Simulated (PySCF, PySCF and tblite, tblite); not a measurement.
# C3H10ClGaS: a path driven as pyramidal inversion, and NMR exchange

Aim: the barrier and rate of pyramidal inversion in C3H10ClGaS (`C[S+](C)[GaH2-][CH2]Cl`), and what it does to NMR lines.

Computed with tblite 0.8.0 (tight binding) and PySCF 2.14.0 (DFT, with response routines of our own); each step states its level. Atoms count from 0 throughout.

### Step 1. The molecule as given

16 atoms, charge 0, multiplicity 1; geometry from: force field or distance geometry start.

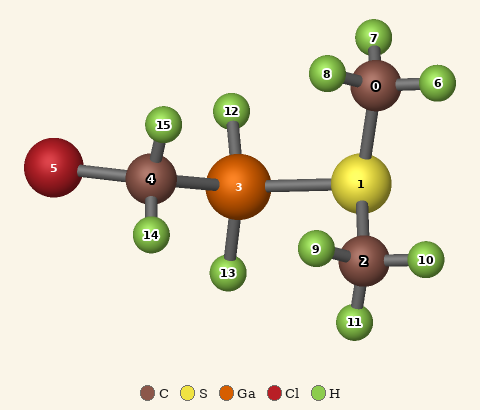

The starting geometry (carbon brown, sulfur yellow, gallium orange, chlorine red, hydrogen green), atoms numbered.

### Step 2. GFN2-xTB relaxation, start minimum

What the job is given:

```
{"job": {"xc": "GFN2-xTB", "basis": "xTB", "kind": "relax"}, "charge": 0, "multiplicity": 1}
C     -1.561400     1.429800    -0.211300
S     -1.035700     0.062100     0.768700
C     -1.452100    -1.470000    -0.025500
Ga     1.178700     0.164400     1.023900
C      2.047500    -0.141100    -0.733100
Cl     3.790600     0.155600    -0.602200
H     -2.670500     1.391700    -0.340300
H     -1.288100     2.386200     0.298200
H     -1.076900     1.385200    -1.204800
H     -0.981900    -1.509000    -1.022200
H     -2.565600    -1.524900    -0.151100
H     -1.116800    -2.324800     0.587600
H      1.584800     1.609300     1.606200
H      1.659100    -0.987700     2.057900
H      1.870600    -1.176700    -1.063800
H      1.610100     0.558900    -1.473000
```

The run is started by

```
$ OMP_NUM_THREADS=1 python ens_run.py task.json out
```

One launch serves the whole session.

The log of the run:

```text
step      E/eV     max force
  0    -556.74372    3.172
  1    -557.07078    2.374
  2    -557.34305    1.025
  3    -557.42182    0.785
  4    -557.48799    0.473
  5    -557.52666    0.479
  6    -557.56797    0.495
  7    -557.60788    0.509
  8    -557.64289    0.431
  9    -557.66818    0.468
 10    -557.69066    0.459
 11    -557.71835    0.446
 12    -557.74927    0.486
 13    -557.77427    0.368
 14    -557.79322    0.351
 15    -557.80594    0.233
 16    -557.81290    0.195
 17    -557.81821    0.200
 18    -557.82268    0.191
 19    -557.82684    0.165
 20    -557.83044    0.153
 21    -557.83406    0.148
 22    -557.83853    0.208
 23    -557.84376    0.255
 24    -557.84817    0.215
 25    -557.85082    0.132
 26    -557.85249    0.096
 27    -557.85400    0.098
 28    -557.85525    0.084
 29    -557.85608    0.083
 30    -557.85667    0.064
 31    -557.85735    0.067
 32    -557.85829    0.092
 33    -557.85948    0.093
 34    -557.86066    0.093
 35    -557.86162    0.067
 36    -557.86235    0.075
 37    -557.86295    0.081
 38    -557.86346    0.060
 39    -557.86390    0.051
 40    -557.86428    0.045
 41    -557.86466    0.064
 42    -557.86516    0.075
 43    -557.86588    0.071
 44    -557.86665    0.069
 45    -557.86712    0.042
 46    -557.86731    0.021
 47    -557.86740    0.020
 48    -557.86748    0.022
 49    -557.86758    0.022
 50    -557.86769    0.024
 51    -557.86782    0.027
 52    -557.86802    0.042
 53    -557.86837    0.055
 54    -557.86890    0.056
 55    -557.86939    0.055
 56    -557.86969    0.040
 57    -557.86984    0.029
 58    -557.86992    0.029
 59    -557.87006    0.025
 60    -557.87028    0.046
 61    -557.87054    0.055
 62    -557.87074    0.042
 63    -557.87087    0.024
 64    -557.87097    0.031
 65    -557.87107    0.030
 66    -557.87116    0.023
 67    -557.87121    0.015
 68    -557.87125    0.013
 69    -557.87128    0.019
 70    -557.87133    0.020
 71    -557.87139    0.019
 72    -557.87143    0.011
 73    -557.87145    0.010
 74    -557.87147    0.013
 75    -557.87150    0.016
 76    -557.87155    0.020
 77    -557.87162    0.025
 78    -557.87169    0.019
 79    -557.87174    0.014
 80    -557.87178    0.016
 81    -557.87181    0.020
 82    -557.87186    0.015
 83    -557.87190    0.013
 84    -557.87193    0.014
 85    -557.87196    0.019
 86    -557.87199    0.021
 87    -557.87203    0.015
 88    -557.87206    0.013
 89    -557.87208    0.010
 90    -557.87210    0.015
 91    -557.87212    0.017
 92    -557.87214    0.016
 93    -557.87215    0.009
 94    -557.87216    0.006
 95    -557.87216    0.006
 96    -557.87217    0.008
 97    -557.87218    0.007
 98    -557.87218    0.005
 99    -557.87219    0.004
100    -557.87219    0.003
101    -557.87219    0.004
102    -557.87219    0.004
103    -557.87220    0.004
104    -557.87220    0.004
105    -557.87220    0.005
106    -557.87220    0.005
107    -557.87221    0.005
108    -557.87221    0.003
109    -557.87221    0.002
```

Gain 1.128 eV; displacement 0.29 Å root mean square.

### Step 3. Relaxed scan, inversion

What the job is given:

```
{"job": {"xc": "GFN2-xTB", "basis": "xTB", "coordinate": [["t", [3, 0, 2, 1], 0.3333333333333333], ["t", [0, 2, 3, 1], 0.3333333333333333], ["t", [2, 3, 0, 1], 0.3333333333333333]], "kind": "drive"}, "charge": 0, "multiplicity": 1}
C     -1.488235     1.363690    -0.147374
S     -1.226754     0.063618     1.088903
C     -1.422615    -1.402724     0.039510
Ga     1.347270     0.186491     0.995410
C      1.782821    -0.170392    -0.944232
Cl     3.450408     0.096029    -0.231384
H     -2.489983     1.267226    -0.555125
H     -1.387536     2.313621     0.370869
H     -0.736670     1.286348    -0.933161
H     -0.741250    -1.344617    -0.807946
H     -2.454784    -1.462722    -0.292679
H     -1.179665    -2.264958     0.654807
H      1.417640     1.656516     1.448847
H      1.604242    -0.970989     1.975395
H      1.820001    -1.166114    -1.392467
H      1.697510     0.557920    -1.754213
```

The log of the run:

```text
point  coordinate     E/eV
  0     38.900     -557.76411
  1     25.600     -557.63143
  2     12.900     -557.56218
  3      0.300     -557.51733
  4    -12.800     -557.53962
  5    -25.700     -557.61806
  6    -38.500     -557.75546
  7    -49.000     -557.85159
```

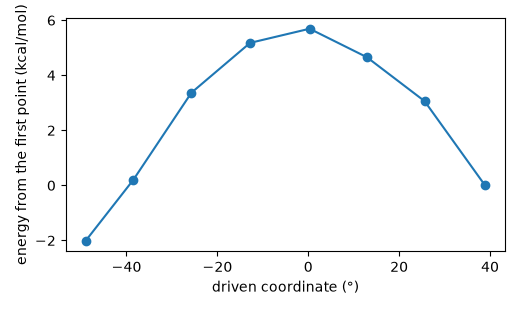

Energy along the scan.

### Step 4. Nudged elastic band, leg 1

Changed since step 3:

```diff
@@ -1,2 +1,2 @@
-{"job": {"xc": "GFN2-xTB", "basis": "xTB", "coordinate": [["t", [3, 0, 2, 1], 0.3333333333333333], ["t", [0, 2, 3, 1], 0.3333333333333333], ["t", [2, 3, 0, 1], 0.3333333333333333]], "kind": "drive"}, "charge": 0, "multiplicity": 1}
+{"job": {"xc": "GFN2-xTB", "basis": "xTB", "kind": "neb"}, "charge": 0, "multiplicity": 1}
 C     -1.488235     1.363690    -0.147374
```

The log of the run:

```text
image   E - E0 / eV
  0       0.0000
  1       0.0900
  2       0.2003
  3       0.3672
  4       0.0993
  5      -0.0059
  6      -0.0400
```

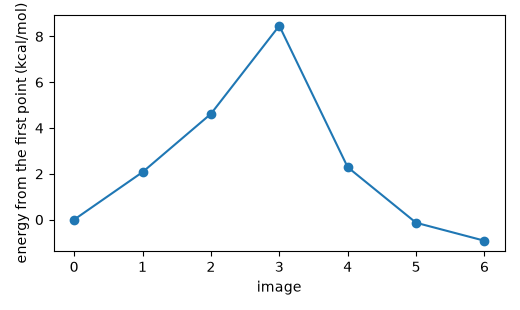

Energy along the band.

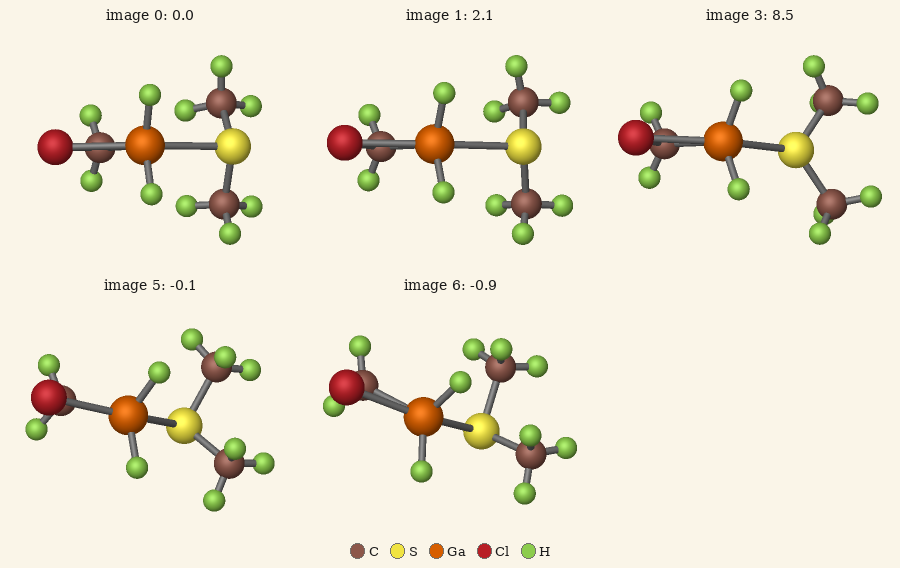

Images along the band, with energies in kcal/mol.

### Step 5. Saddle search, leg 1

What the job is given:

```
{"job": {"xc": "GFN2-xTB", "basis": "xTB", "kind": "saddle"}, "charge": 0, "multiplicity": 1}
C     -1.958845     1.389115    -0.204822
S     -0.784414     0.041492     0.139862
C     -1.847136    -1.431810     0.033740
Ga     1.728503     0.151525     0.903593
C      2.666332    -0.124570    -0.845797
Cl     4.057296     0.074305     0.337230
H     -2.844299     1.258811     0.409970
H     -1.446495     2.306749     0.066060
H     -2.213585     1.396439    -1.259992
H     -2.099099    -1.632772    -1.003468
H     -2.740651    -1.272718     0.628506
H     -1.263989    -2.249936     0.444914
H      1.554022     1.589919     1.424543
H      1.571310    -1.055276     1.847251
H      2.818017    -1.094216    -1.322490
H      2.803033     0.652943    -1.599101
```

The log of the run:

```text
step      E/eV     max force
  0    -557.50504   0.0299
  1    -557.51376   0.0512
  2    -557.51753   0.1682
  3    -557.51612   0.0438
  4    -557.51910   0.0668
  5    -557.52154   0.0693
  6    -557.52310   0.0485
  7    -557.52437   0.0415
  8    -557.52547   0.0588
  9    -557.52631   0.0580
 10    -557.52687   0.0574
 11    -557.52817   0.0276
 12    -557.52913   0.0357
 13    -557.53037   0.0491
 14    -557.53157   0.0898
 15    -557.53110   0.0193
 16    -557.53194   0.0130
 17    -557.53311   0.0222
 18    -557.53429   0.0390
 19    -557.53529   0.0440
 20    -557.53502   0.1954
 21    -557.53584   0.0093
 22    -557.53642   0.0065
 23    -557.53709   0.0146
 24    -557.53756   0.0168
 25    -557.53759   0.0691
 26    -557.53770   0.0044
 27    -557.53778   0.0041
lowest wavenumbers (cm-1): -114.0 41.4 57.9 65.2 86.7 126.0
```

Point group C1; 1 imaginary mode, 114i cm⁻¹, carried by S1, C0. Steps downhill from it reached both ends.

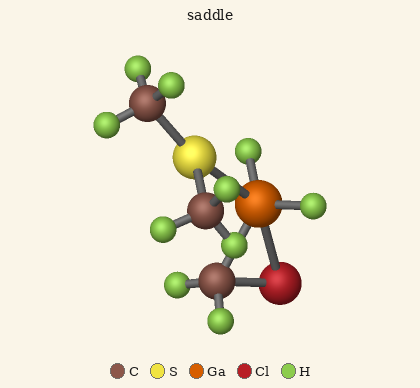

The saddle point.

### Step 6. Shieldings, start: PBE0/pcSseg-1

What the job is given:

```
{"job": {"kind": "nmr", "xc": "PBE0", "basis": "pcSseg-1", "pop": false}, "charge": 0, "multiplicity": 1}
C     -1.488235     1.363690    -0.147374
S     -1.226754     0.063618     1.088903
C     -1.422615    -1.402724     0.039510
Ga     1.347270     0.186491     0.995410
C      1.782821    -0.170392    -0.944232
Cl     3.450408     0.096029    -0.231384
H     -2.489983     1.267226    -0.555125
H     -1.387536     2.313621     0.370869
H     -0.736670     1.286348    -0.933161
H     -0.741250    -1.344617    -0.807946
H     -2.454784    -1.462722    -0.292679
H     -1.179665    -2.264958     0.654807
H      1.417640     1.656516     1.448847
H      1.604242    -0.970989     1.975395
H      1.820001    -1.166114    -1.392467
H      1.697510     0.557920    -1.754213
```

The log of the run:

```text
coarse grid: 60312 points
cycle   1  E = -2902.5349859115  dE = -2.332e-01  |g| = 9.344e-01  |ddm| = 3.564e+00
cycle   2  E = -2902.5141123899  dE =  2.087e-02  |g| = 1.029e+00  |ddm| = 8.876e-01
cycle   3  E = -2902.6035069514  dE = -8.939e-02  |g| = 8.625e-02  |ddm| = 5.228e-01
cycle   4  E = -2902.6044413875  dE = -9.344e-04  |g| = 1.992e-02  |ddm| = 1.004e-01
cycle   5  E = -2902.6045528085  dE = -1.114e-04  |g| = 2.718e-03  |ddm| = 2.961e-02
cycle   6  E = -2902.6045543778  dE = -1.569e-06  |g| = 9.078e-04  |ddm| = 3.808e-03
final grid: 124128 points
cycle   7  E = -2902.6046583830  dE =  3.045e-08  |g| = 1.099e-03  |ddm| = 2.556e-03
cycle   8  E = -2902.6046580960  dE =  2.870e-07  |g| = 1.545e-03  |ddm| = 2.293e-03
cycle   9  E = -2902.6046586723  dE = -5.763e-07  |g| = 1.152e-04  |ddm| = 1.341e-03
cycle  10  E = -2902.6046586758  dE = -3.516e-09  |g| = 1.630e-05  |ddm| = 1.335e-04
cycle  11  E = -2902.6046586759  dE = -6.003e-11  |g| = 4.107e-06  |ddm| = 1.675e-05
converged SCF energy = -2902.6046586759

GIAO shielding tensors (ppm)
atom      isotropic    diamagn.    paramagn.     s11        s22        s33       span
  0 C      161.473     252.436     -90.963    146.286    152.641    185.491     39.205
  1 S      587.645    1058.077    -470.432    462.595    573.685    726.655    264.060
  2 C      161.973     252.632     -90.659    146.185    153.655    186.079     39.893
  3 Ga    1582.884    2636.309   -1053.425   1417.767   1536.626   1794.257    376.490
  4 C      157.520     251.255     -93.735    125.938    144.409    202.214     76.276
  5 Cl    1008.922    1144.993    -136.071    869.387   1068.330   1089.049    219.662
  6 H       29.722      29.884      -0.161     24.153     26.860     38.154     14.002
  7 H       29.505      30.029      -0.524     24.871     26.036     37.608     12.737
  8 H       29.567      31.826      -2.260     23.302     31.117     34.281     10.979
  9 H       29.828      32.177      -2.348     23.692     31.215     34.578     10.886
 10 H       29.631      29.853      -0.222     23.938     26.814     38.141     14.203
 11 H       29.548      30.290      -0.742     24.855     26.285     37.504     12.650
 12 H       27.697      28.783      -1.086     20.114     24.376     38.602     18.488
 13 H       27.618      28.713      -1.095     19.884     24.051     38.918     19.034
 14 H       28.732      30.018      -1.286     22.895     27.636     35.666     12.770
 15 H       28.707      30.041      -1.334     23.060     27.594     35.466     12.406
```

Run time: 27 s. Hardware: 1 thread of Intel Xeon Platinum 8488C, shared host; peak memory 1 GiB.

Key values: HOMO -7.17 eV, LUMO 0.22 eV; dipole 5.14 D.

(Continued in part 2 of 2.)
